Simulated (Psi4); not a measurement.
Single-point calculation, with input and output: TiH$_{4}$O$_{4}$ (charge +1) (part 1 of 2)

TiH$_{4}$O$_{4}$, charge +1, multiplicity 2, computed with OMP2/def2-SVP, UHF (Psi4 1.11).

The run did not end well. The geometry is that of the parent species in another charge or spin state. The geometry comes from this level: PBE0-D4/def2-TZVP.

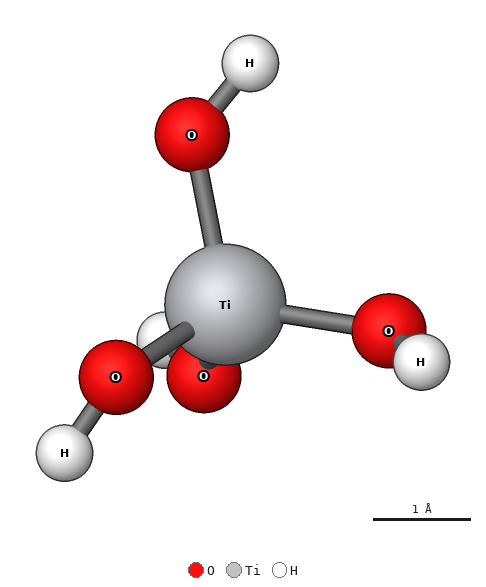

**Figure 1.** The structure as given in the input (ball-and-stick view, seen at a tilt). Sticks mark near contacts. Bond lengths as drawn: H–O 0.96 Å and O–Ti 1.80 Å.

**Input file (job.py)**
```python
import psi4

psi4.set_memory(2200000000)
psi4.set_num_threads(1)
psi4.core.set_output_file('h4o4ti.out', False)

molecule = psi4.geometry("""
1 2
O     -0.23668820     2.39690972    -2.40511113
Ti     0.00013228     0.00017008    -0.00009449
O      3.12127954    -1.35173999    -0.12494869
O     -2.33500229    -2.41733766    -0.53636097
O     -0.54894654     1.37247029     3.06574049
H     -1.53723551     2.67197825    -3.63377326
H      4.29153023    -1.67424065     1.21789069
H     -2.12242700    -4.11251648    -1.13487502
H     -0.63262361     3.11428755     3.55153238
units au
symmetry c1
""")

psi4.set_options({
    'basis': 'def2-SVP',
    'reference': 'uhf',
    'puream': True,
    'e_convergence': 1e-09,
    'd_convergence': 1e-08,
    'scf_type': 'pk',
    'num_frozen_docc': 9,
    'maxiter': 100,
})

e_tot, wfn = psi4.energy('omp2', molecule=molecule, return_wfn=True)
print(f'total energy {e_tot:.8f} hartree = {e_tot * 27.211386:.5f} eV')
for k, v in sorted(psi4.core.scalar_variables().items()):
    print(f'{k:45s} {v:18.10f}')
```

Launch command:
```bash
python job.py
```

**Output**
```
=> Loading Basis Set <=

    Name: DEF2-SVP
    Role: ORBITAL
    Keyword: BASIS

         ---------------------------------------------------------
                                   SCF
                              UHF Reference
                        1 Threads,   2098 MiB Core
         ---------------------------------------------------------

  ==> Geometry <==

    Molecular point group: c1
    Full point group: C1

    Geometry (in Bohr), charge = 1, multiplicity = 2:

       Center              X                  Y                   Z               Mass
    ------------   -----------------  -----------------  -----------------  -----------------
         O           -0.236824952258     2.396801957391    -2.404984955221    15.994914619570
         TI          -0.000004472258     0.000062317391     0.000031684779    47.947941980000
         O            3.121142787742    -1.351847752609    -0.124822515221    15.994914619570
         O           -2.335139042258    -2.417445422609    -0.536234795221    15.994914619570
         O           -0.549083292258     1.372362527391     3.065866664779    15.994914619570
         H           -1.537372262258     2.671870487391    -3.633647085221     1.007825032230
         H            4.291393477742    -1.674348412609     1.218016864779     1.007825032230
         H           -2.122563752258    -4.112624242609    -1.134748845221     1.007825032230
         H           -0.632760362258     3.114179787391     3.551658554779     1.007825032230

  Running in c1 symmetry.

  Rotational constants: A =      0.10945  B =      0.10943  C =      0.10649 [cm^-1]
  Rotational constants: A =   3281.16580  B =   3280.70552  C =   3192.59219 [MHz]
  Nuclear repulsion =  327.335093244906147

  Charge       = 1
  Multiplicity = 2
  Electrons    = 57
  Nalpha       = 29
  Nbeta        = 28

  ==> Algorithm <==

  SCF Algorithm Type is PK.
  DIIS enabled.
  MOM disabled.
  Fractional occupation disabled.
  Guess Type is SAD.
  Energy threshold   = 1.00e-09
  Density threshold  = 1.00e-08
  Integral threshold = 1.00e-12

  ==> Primary Basis <==

  Basis Set: DEF2-SVP
    Blend: DEF2-SVP
    Number of shells: 47
    Number of basis functions: 107
    Number of Cartesian functions: 116
    Spherical Harmonics?: true
    Max angular momentum: 3

  ==> Integral Setup <==

  Using in-core PK algorithm.
   Calculation information:
      Number of atoms:                   9
      Number of AO shells:              47
      Number of primitives:             97
      Number of atomic orbitals:       116
      Number of basis functions:       107

      Integral cutoff                 1.00e-12
      Number of threads:                 1

  Performing in-core PK
  Using 33391062 doubles for integral storage.
  We computed 549776 shell quartets total.
  Whereas there are 636756 unique shell quartets.

  ==> DiskJK: Disk-Based J/K Matrices <==

    J tasked:                  Yes
    K tasked:                  Yes
    wK tasked:                  No
    Memory [MiB]:             1573
    Schwarz Cutoff:          1E-12

  Minimum eigenvalue in the overlap matrix is 2.2242994783E-02.
  Reciprocal condition number of the overlap matrix is 5.2991795120E-03.
    Using symmetric orthogonalization.

  ==> Pre-Iterations <==

  SCF Guess: Superposition of Atomic Densities via on-the-fly atomic UHF (no occupation information).

   -------------------------
    Irrep   Nso     Nmo
   -------------------------
     A        107     107
   -------------------------
    Total     107     107
   -------------------------

  ==> Iterations <==

                        Total Energy        Delta E     RMS |[F,P]|

   @UHF iter SAD: -1147.55403471370005   -1.14755e+03   0.00000e+00
   @UHF iter   1: -1149.18889394823918   -1.63486e+00   8.65917e-03 ADIIS/DIIS
   @UHF iter   2: -1149.01323226225418    1.75662e-01   1.17048e-02 ADIIS/DIIS
   @UHF iter   3: -1149.61370073452849   -6.00468e-01   1.10652e-03 ADIIS/DIIS
   @UHF iter   4: -1149.62609471432188   -1.23940e-02   4.99372e-04 ADIIS/DIIS
   @UHF iter   5: -1149.63178766506849   -5.69295e-03   3.19616e-04 ADIIS/DIIS
   @UHF iter   6: -1149.63560827201286   -3.82061e-03   1.83487e-04 ADIIS/DIIS
   @UHF iter   7: -1149.63726400116934   -1.65573e-03   1.22060e-04 ADIIS/DIIS
   @UHF iter   8: -1149.63795408781061   -6.90087e-04   6.61439e-05 DIIS
   @UHF iter   9: -1149.63820945166435   -2.55364e-04   5.04131e-05 DIIS
   @UHF iter  10: -1149.63832653158374   -1.17080e-04   4.43991e-05 DIIS
   @UHF iter  11: -1149.63848319116323   -1.56660e-04   4.18448e-05 DIIS
   @UHF iter  12: -1149.63866736645741   -1.84175e-04   3.65761e-05 DIIS
   @UHF iter  13: -1149.63897663648186   -3.09270e-04   2.53632e-05 DIIS
   @UHF iter  14: -1149.63911151852926   -1.34882e-04   1.55620e-05 DIIS
   @UHF iter  15: -1149.63914458007139   -3.30615e-05   1.04308e-05 DIIS
   @UHF iter  16: -1149.63914858626936   -4.00620e-06   1.18301e-05 DIIS
   @UHF iter  17: -1149.63915690805129   -8.32178e-06   8.39382e-06 DIIS
   @UHF iter  18: -1149.63916131596829   -4.40792e-06   8.84126e-06 DIIS
   @UHF iter  19: -1149.63916465302759   -3.33706e-06   8.45559e-06 DIIS
   @UHF iter  20: -1149.63917334963662   -8.69661e-06   6.25836e-06 DIIS
   @UHF iter  21: -1149.63918297964779   -9.63001e-06   4.50476e-06 DIIS
   @UHF iter  22: -1149.63918794750316   -4.96786e-06   2.63408e-06 DIIS
   @UHF iter  23: -1149.63918956058069   -1.61308e-06   1.63849e-06 DIIS
   @UHF iter  24: -1149.63918981814322   -2.57563e-07   8.27434e-07 DIIS
   @UHF iter  25: -1149.63918990927891   -9.11357e-08   6.12470e-07 DIIS
   @UHF iter  26: -1149.63918994021969   -3.09408e-08   4.77607e-07 DIIS
   @UHF iter  27: -1149.63918995639006   -1.61704e-08   4.27397e-07 DIIS
   @UHF iter  28: -1149.63918997263386   -1.62438e-08   3.79986e-07 DIIS
   @UHF iter  29: -1149.63918999299153   -2.03577e-08   3.10048e-07 DIIS
   @UHF iter  30: -1149.63919001199542   -1.90039e-08   2.33575e-07 DIIS
   @UHF iter  31: -1149.63919002126795   -9.27253e-09   1.56961e-07 DIIS
   @UHF iter  32: -1149.63919002486637   -3.59842e-09   8.52152e-08 DIIS
   @UHF iter  33: -1149.63919002597208   -1.10572e-09   4.90619e-08 DIIS
   @UHF iter  34: -1149.63919002622856   -2.56478e-10   2.95975e-08 DIIS
   @UHF iter  35: -1149.63919002633975   -1.11186e-10   1.80678e-08 DIIS
   @UHF iter  36: -1149.63919002636408   -2.43290e-11   1.20372e-08 DIIS
   @UHF iter  37: -1149.63919002637726   -1.31877e-11   7.42148e-09 DIIS
  Energy and wave function converged.

  ==> Post-Iterations <==

   @Spin Contamination Metric:   4.047703378E-01
   @S^2 Expected:                7.500000000E-01
   @S^2 Observed:                1.154770338E+00
   @S   Expected:                5.000000000E-01
   @S   Observed:                5.000000000E-01

    Orbital Energies [Eh]
    ---------------------

    Alpha Occupied:

       1A   -183.674697     2A    -21.844366     3A    -20.918600
       4A    -20.918496     5A    -20.721801     6A    -20.721778
       7A    -18.222913     8A    -18.216356     9A    -18.214227
      10A     -3.210746    11A     -2.143007    12A     -2.130732
      13A     -2.129389    14A     -1.660246    15A     -1.650994
      16A     -1.452299    17A     -1.445006    18A     -1.011870
      19A     -1.009528    20A     -0.952603    21A     -0.929820
      22A     -0.875030    23A     -0.874739    24A     -0.840142
      25A     -0.839766    26A     -0.712122    27A     -0.688563
      28A     -0.681953    29A     -0.659666

    Alpha Virtual:

      30A     -0.099344    31A     -0.068972    32A     -0.056709
      33A     -0.051805    34A     -0.040724    35A     -0.029532
      36A     -0.004618    37A      0.030736    38A      0.058093
      39A      0.094984    40A      0.127629    41A      0.201286
      42A      0.205285    43A      0.223008    44A      0.541089
      45A      0.566864    46A      0.603359    47A      0.644298
      48A      0.654550    49A      0.709596    50A      0.753286
      51A      0.770992    52A      0.812126    53A      0.921383
      54A      0.924816    55A      0.963636    56A      1.010773
      57A      1.057409    58A      1.082000    59A      1.087911
      60A      1.098097    61A      1.135048    62A      1.147940
      63A      1.209995    64A      1.224253    65A      1.311491
      66A      1.320208    67A      1.353660    68A      1.400031
      69A      1.426306    70A      1.438204    71A      1.472195
      72A      1.509462    73A      1.532732    74A      1.597872
      75A      1.602217    76A      1.647300    77A      1.663347
      78A      1.705877    79A      1.709189    80A      1.785266
      81A      1.792421    82A      1.792920    83A      1.865422
      84A      2.275883    85A      2.317645    86A      2.425789
      87A      2.454990    88A      2.682642    89A      2.745505
      90A      2.767818    91A      2.788909    92A      2.893225
      93A      2.943894    94A      2.982992    95A      2.993978
      96A      3.016477    97A      3.040964    98A      3.096251
      99A      3.122295   100A      3.221486   101A      3.233061
     102A      3.292095   103A      3.308948   104A      3.787451
     105A      3.817325   106A      3.953479   107A      3.979016

    Beta Occupied:

       1A   -183.674744     2A    -21.852358     3A    -20.881491
       4A    -20.881398     5A    -20.720038     6A    -20.720015
       7A    -18.226289     8A    -18.225743     9A    -18.225205
      10A     -3.242935    11A     -2.187921    12A     -2.175548
      13A     -2.155037    14A     -1.537016    15A     -1.526019
      16A     -1.448273    17A     -1.440712    18A     -0.980911
      19A     -0.975162    20A     -0.851599    21A     -0.849497
      22A     -0.829326    23A     -0.820866    24A     -0.709976
      25A     -0.683236    26A     -0.675703    27A     -0.653858
      28A     -0.633818

    Beta Virtual:

      29A     -0.275868    30A     -0.122231    31A     -0.097540
      32A     -0.080690    33A     -0.061816    34A     -0.045000
      35A     -0.041623    36A      0.001286    37A      0.036933
      38A      0.059423    39A      0.096541    40A      0.128520
      41A      0.199536    42A      0.215589    43A      0.225200
      44A      0.538785    45A      0.573075    46A      0.600468
      47A      0.642749    48A      0.643154    49A      0.708915
      50A      0.756333    51A      0.772883    52A      0.818261
      53A      0.952928    54A      1.021408    55A      1.034542
      56A      1.043652    57A      1.082090    58A      1.084279
      59A      1.100941    60A      1.102908    61A      1.152087
      62A      1.157299    63A      1.206655    64A      1.237774
      65A      1.329334    66A      1.341126    67A      1.358261
      68A      1.405572    69A      1.432815    70A      1.444148
      71A      1.473209    72A      1.507835    73A      1.538694
      74A      1.596515    75A      1.612166    76A      1.649470
      77A      1.661324    78A      1.703157    79A      1.707477
      80A      1.781466    81A      1.785859    82A      1.791953
      83A      1.865610    84A      2.299597    85A      2.337297
      86A      2.428590    87A      2.456838    88A      2.768234
      89A      2.827861    90A      2.834732    91A      2.866431
      92A      2.924400    93A      2.950231    94A      2.989409
      95A      3.002100    96A      3.074085    97A      3.078381
      98A      3.141295    99A      3.148981   100A      3.228233
     101A      3.236365   102A      3.294886   103A      3.313580
     104A      3.812806   105A      3.845618   106A      3.955304
     107A      3.980205

    Final Occupation by Irrep:
              A
    DOCC [    28 ]
    SOCC [     1 ]
    NA   [    29 ]
    NB   [    28 ]

  @UHF Final Energy: -1149.63919002637726

   => Energetics <=
```

Run time: the Psi4 run behind this (9 atoms in its input) lasted 10 min of wall time on one thread of AMD EPYC 7R43 (Zen 3). The host was shared with other jobs.
